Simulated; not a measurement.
```sh
dft run in.yaml --threads 2 --pin off --events-out ev --progress --plain --max-ram 4352MiB
```

```yaml
crystal:
  periodic: [false, false, false]
  atoms:
    - {symbol: O, position_ang: [-0.000326, -0.707992, 1.602848]}
    - {symbol: Si, position_ang: [0.120124, -0.112091, 0.192784]}
    - {symbol: Cl, position_ang: [-0.448520, 1.936549, 0.007137]}
    - {symbol: Cl, position_ang: [-1.110568, -1.016998, -1.297628]}
    - {symbol: H, position_ang: [1.439290, -0.099457, -0.505131]}
basis:
  gaussian: {orbitals: "def2-TZVPPD.json"}
total_charge: -1
hamiltonian: {xc: r2scan, dispersion: d4}
```

Describe the molecule in this file.

Formula Cl₂HOSi⁻. Its SMILES string is `[O-][SiH](Cl)Cl`. Among its groups: Si–H bond, Si–O bond. This geometry has Cs symmetry. Coordination: 1 Si tetrahedral.

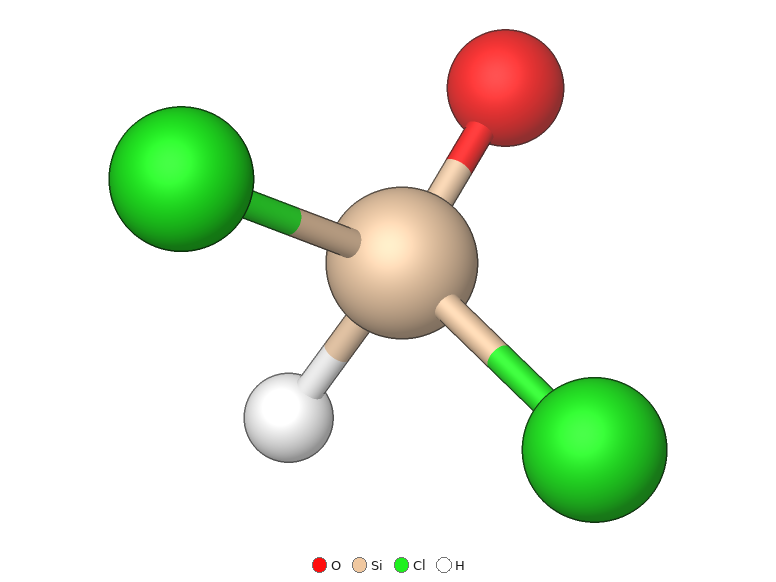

The r2SCAN-D4/def2-TZVPPD run behind this (5 atoms in its input) needed 3.9 s on 2 threads of Intel Xeon at 2.8 GHz. The host was shared with other jobs. The program was a development build.
